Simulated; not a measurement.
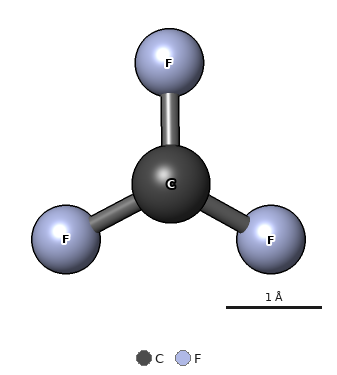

*The input geometry (ball-and-stick view, seen at a tilt).*

Bond lengths as drawn: C–F 1.32 to 1.33 Å.

# Geometry relaxation, with input and output: CF3

The run: geometry relaxation of CF3, multiplicity 2. Method and program: wB97X-V/def2-SVP, UKS.

## What the program printed
```
The last accepted step is kept in runs//last_step.txt (removed where the run ends without a failure and the disk answers)
Functional definition: wB97X-V
  name "wB97X-V"
  parameter omega = 0.3/bohr
  parameter cx = 0.167
  parameter cx1 = 0.603
  parameter cx2 = 1.194
  parameter css0 = 0.556
  parameter css1 = -0.257
  parameter cos0 = 1.219
  parameter cos1 = -1.850
  parameter b = 6.0
  parameter c = 0.01
  exchange = spin_sum(e_x_unif_sr(omega)*poly(b97_u_x, 1 - cx, cx1, cx2)) + cx*exact_x_sr(omega) + exact_x_lr(omega)
  correlation = spin_sum(e_c_pw_same_spin*poly(b97_u_same, css0, css1))
      + integral(e_c_pw_opposite_spin*poly(b97_u_opposite, cos0, cos1)) + vv10(b, c)
590 factors; integrals over basis functions are off by at most 2.4e-4 eV
136 factors; integrals over basis functions are off by at most 5.4e-7 eV
mean field evaluation 1: about -9173.0113 eV, gradient 2.6e1 eV
mean field evaluation 2: about -9173.2309 eV, gradient 2.7e1 eV
mean field evaluation 4: about -9175.3855 eV, gradient 5.3e-1 eV
mean field evaluation 8: about -9175.4108 eV, gradient 4.5e-2 eV
mean field evaluation 16: about -9175.4109 eV, gradient 5.5e-5 eV
mean field -9175.41086016 eV, -337.1901297940 hartree, gradient 5.5e-5 eV, S^2 0.751629; 0 other end points of the search recorded, 0 dependent functions left out
the calculation of the forces begins
reference -9175.41085991 eV, -337.1901297849 hartree; 17, 16 occupied and 39, 40 virtual orbitals, 590 factors
relax step   1: F+E_penalty+E_count = -9175.41086016 eV  Δ(F+E_penalty+E_count) = +0.000e0 eV  max|allowed force component| = 1.576e0 eV/Å  Δτ_max = 0.0000 Å  (27 SCF iters, accepted)
these checks for a lower state are left out or cut short: starts, cluster_reference, orbital_swaps, neighbouring_geometries, increment
590 factors; integrals over basis functions are off by at most 2.6e-4 eV
136 factors; integrals over basis functions are off by at most 5.5e-7 eV
mean field -9175.45796171 eV, -337.1918607440 hartree, gradient 2.0e-5 eV, S^2 0.751576; 0 other end points of the search recorded, 0 dependent functions left out
the calculation of the forces begins
reference -9175.45796148 eV, -337.1918607355 hartree; 17, 16 occupied and 39, 40 virtual orbitals, 590 factors
relax step   2: F+E_penalty+E_count = -9175.45796171 eV  Δ(F+E_penalty+E_count) = -4.710e-2 eV  max|allowed force component| = 2.744e-1 eV/Å  Δτ_max = 0.0444 Å  (28 SCF iters, accepted)
these checks for a lower state are left out or cut short: starts, cluster_reference, orbital_swaps, neighbouring_geometries, increment
590 factors; integrals over basis functions are off by at most 2.6e-4 eV
136 factors; integrals over basis functions are off by at most 5.4e-7 eV
mean field -9175.46051941 eV, -337.1919547378 hartree, gradient 1.3e-5 eV, S^2 0.751567; 0 other end points of the search recorded, 0 dependent functions left out
the calculation of the forces begins
reference -9175.46051918 eV, -337.1919547293 hartree; 17, 16 occupied and 39, 40 virtual orbitals, 590 factors
relax step   3: F+E_penalty+E_count = -9175.46051941 eV  Δ(F+E_penalty+E_count) = -2.558e-3 eV  max|allowed force component| = 1.199e-1 eV/Å  Δτ_max = 0.0048 Å  (31 SCF iters, accepted)
these checks for a lower state are left out or cut short: starts, cluster_reference, orbital_swaps, neighbouring_geometries, increment
590 factors; integrals over basis functions are off by at most 2.5e-4 eV
136 factors; integrals over basis functions are off by at most 5.4e-7 eV
mean field evaluation 32: about -9175.4386 eV, gradient 8.9e-4 eV
mean field -9175.46062345 eV, -337.1919585610 hartree, gradient 1.3e-5 eV, S^2 0.751562; 0 other end points of the search recorded, 0 dependent functions left out
the calculation of the forces begins
reference -9175.46062322 eV, -337.1919585527 hartree; 17, 16 occupied and 39, 40 virtual orbitals, 590 factors
relax step   4: F+E_penalty+E_count = -9175.46062345 eV  Δ(F+E_penalty+E_count) = -1.040e-4 eV  max|allowed force component| = 9.146e-2 eV/Å  Δτ_max = 0.0035 Å  (31 SCF iters, accepted)
these checks for a lower state are left out or cut short: starts, cluster_reference, orbital_swaps, neighbouring_geometries, increment
590 factors; integrals over basis functions are off by at most 2.6e-4 eV
136 factors; integrals over basis functions are off by at most 5.4e-7 eV
mean field -9175.46050109 eV, -337.1919540645 hartree, gradient 1.3e-5 eV, S^2 0.751559; 0 other end points of the search recorded, 0 dependent functions left out
the calculation of the forces begins
reference -9175.46050086 eV, -337.1919540561 hartree; 17, 16 occupied and 39, 40 virtual orbitals, 590 factors
relax step   5: F+E_penalty+E_count = -9175.46050109 eV  Δ(F+E_penalty+E_count) = +1.224e-4 eV  max|allowed force component| = 1.243e-1 eV/Å  Δτ_max = 0.0064 Å  (31 SCF iters, rejected (line search))
these checks for a lower state are left out or cut short: starts, cluster_reference, orbital_swaps, neighbouring_geometries, increment
590 factors; integrals over basis functions are off by at most 2.6e-4 eV
136 factors; integrals over basis functions are off by at most 5.4e-7 eV
mean field -9175.46088697 eV, -337.1919682454 hartree, gradient 1.4e-5 eV, S^2 0.751561; 0 other end points of the search recorded, 0 dependent functions left out
the calculation of the forces begins
reference -9175.46088674 eV, -337.1919682371 hartree; 17, 16 occupied and 39, 40 virtual orbitals, 590 factors
relax step   6: F+E_penalty+E_count = -9175.46088697 eV  Δ(F+E_penalty+E_count) = -2.635e-4 eV  max|allowed force component| = 4.260e-3 eV/Å  Δτ_max = 0.0027 Å  (25 SCF iters, accepted)
590 factors; integrals over basis functions are off by at most 2.6e-4 eV
136 factors; integrals over basis functions are off by at most 5.4e-7 eV
mean field evaluation 64: about -9175.4609 eV, gradient 2.4e-4 eV
```

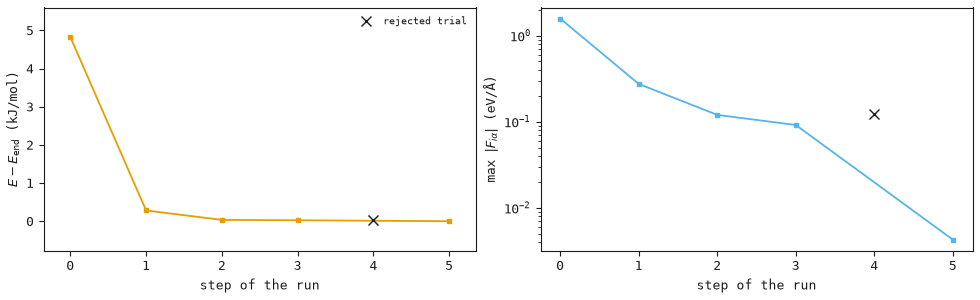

*Progress of the relaxation, step by step (the first geometry is step 0 here and step 1 in the log).*

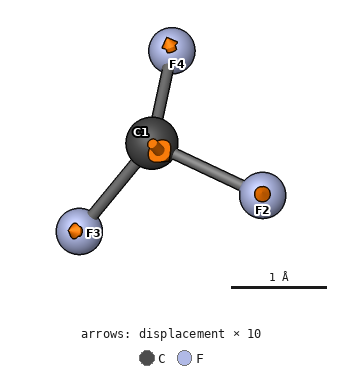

*The starting structure with the displacements as orange arrows, magnified 10 times (ball-and-stick view, seen at a tilt). The two geometries are laid on each other by the best rigid fit.*

The atom that moves furthest after the best rigid fit is C1 (0.042 Å). Largest moves by element: C 0.042 Å, F 0.017 Å. Among the contacts that change: C1–F2 1.330 → 1.316 Å. Among the angles that change: F2–C1–F3 108.7° → 111.4°. Over 5 geometry steps the energy falls by 4.83 kJ/mol. Largest force component: 1.6 eV/Å at the start, 0.0043 eV/Å at the end. The line search rejected the trial step at point 4 (counted from 0) and went back. (Atoms are counted from 1 in the order of the input.)

```
mean field -9175.46088697 eV, -337.1919682454 hartree, gradient 1.4e-5 eV, S^2 0.751561; 1 other end points of the search recorded, 0 dependent functions left out
the calculation of the forces begins
reference -9175.46088674 eV, -337.1919682371 hartree; 17, 16 occupied and 39, 40 virtual orbitals, 590 factors
Total energy: -9175.46088674 eV, -337.1919682371 hartree
Atom 0 at     0.011192     0.588562    -0.326216 Å, force     0.004260     0.001198    -0.000972 eV/Å
Atom 1 at    -0.700844     0.402361    -1.417313 Å, force    -0.001060     0.001884     0.003500 eV/Å
Atom 2 at    -0.566455     1.452043     0.481797 Å, force    -0.001534    -0.001881    -0.003318 eV/Å
Atom 3 at     1.242797     0.952324    -0.614428 Å, force    -0.001665    -0.001201     0.000790 eV/Å
Dipole moment:     0.002154    -0.041186     0.022611 e Å
```

## Trajectory as extended XYZ (Å, eV, eV/Å), 6 frames, from step=1 to step=6
```
4
Properties=species:S:1:pos:R:3:forces:R:3 step=1 energy=-9175.41086
C     0.0181    0.5518   -0.3064   -0.4855   1.5761  -0.8347
F    -0.6979    0.4183   -1.4187    0.1781  -0.4737   0.4638
F    -0.5643    1.4616    0.4688    0.1560  -0.6563   0.1349
F     1.2308    0.9636   -0.6198    0.1514  -0.4461   0.2359
4
Properties=species:S:1:pos:R:3:forces:R:3 step=2 energy=-9175.45796
C     0.0135    0.5907   -0.3276   -0.2209   0.0617  -0.0173
F    -0.7045    0.3990   -1.4219    0.2038   0.1084   0.2744
F    -0.5694    1.4544    0.4875    0.1667  -0.1865  -0.2586
F     1.2471    0.9512   -0.6141   -0.1495   0.0163   0.0016
4
Properties=species:S:1:pos:R:3:forces:R:3 step=3 energy=-9175.46052
C     0.0126    0.5885   -0.3263   -0.1199   0.0504  -0.0188
F    -0.7022    0.4017   -1.4187    0.0783   0.0252   0.1043
F    -0.5676    1.4530    0.4832    0.0652  -0.0796  -0.0850
F     1.2438    0.9521   -0.6144   -0.0236   0.0040  -0.0006
4
Properties=species:S:1:pos:R:3:forces:R:3 step=4 energy=-9175.46062
C     0.0101    0.5865   -0.3250    0.0915   0.0665  -0.0437
F    -0.6997    0.4034   -1.4169   -0.0441  -0.0327  -0.0241
F    -0.5654    1.4522    0.4806   -0.0394   0.0058   0.0453
F     1.2416    0.9532   -0.6148   -0.0080  -0.0396   0.0225
4
Properties=species:S:1:pos:R:3:forces:R:3 step=5 energy=-9175.46050 accepted=F
C     0.0113    0.5919   -0.3281   -0.0042  -0.1243   0.0691
F    -0.7016    0.4009   -1.4174    0.0088   0.0467  -0.0118
F    -0.5672    1.4514    0.4832    0.0072   0.0343  -0.0341
F     1.2442    0.9512   -0.6139   -0.0118   0.0433  -0.0231
4
Properties=species:S:1:pos:R:3:forces:R:3 step=6 energy=-9175.46089
C     0.0112    0.5886   -0.3262    0.0043   0.0012  -0.0010
F    -0.7008    0.4024   -1.4173   -0.0011   0.0019   0.0035
F    -0.5665    1.4520    0.4818   -0.0015  -0.0019  -0.0033
F     1.2428    0.9523   -0.6144   -0.0017  -0.0012   0.0008
```

This output came from the following input.

## Input
```yaml
crystal:
  periodic: [false, false, false]
  atoms:
    - {symbol: C, position_ang: [0.018150, 0.551850, -0.306440]}
    - {symbol: F, position_ang: [-0.697880, 0.418270, -1.418740]}
    - {symbol: F, position_ang: [-0.564330, 1.461580, 0.468830]}
    - {symbol: F, position_ang: [1.230750, 0.963590, -0.619810]}
basis:
  gaussian: {orbitals: def2-SVP}
magnetization: {spin_polarized: true, initial_magnetization: 1}
hamiltonian: {xc: {name: wB97X-V}}
relax: {}
```

Launch command:
```bash
dft run in.yaml --threads 1 --pin off --max-ram 3480MiB --events-out events.jsonl --progress --plain --runs-dir runs
```

## Results in brief

```json
{"quantity": "outcome", "value": "converged"}
{"quantity": "total energy", "value": "−337.191968 hartree"}
{"quantity": "basis functions", "value": "56"}
{"quantity": "largest force", "value": "0.005 eV/Å"}
{"quantity": "⟨S²⟩", "value": "0.752"}
{"quantity": "SCF solution under orbital rotations", "value": "stable"}
{"quantity": "dipole moment", "value": "0.23 D"}
{"quantity": "hardware", "value": "1 thread of Intel Xeon @ 2.50GHz (Skylake/Cascade Lake), 64 GiB of memory available, shared host"}
{"quantity": "wall time", "value": "44 s"}
{"quantity": "peak memory", "value": "0.21 GiB"}
```
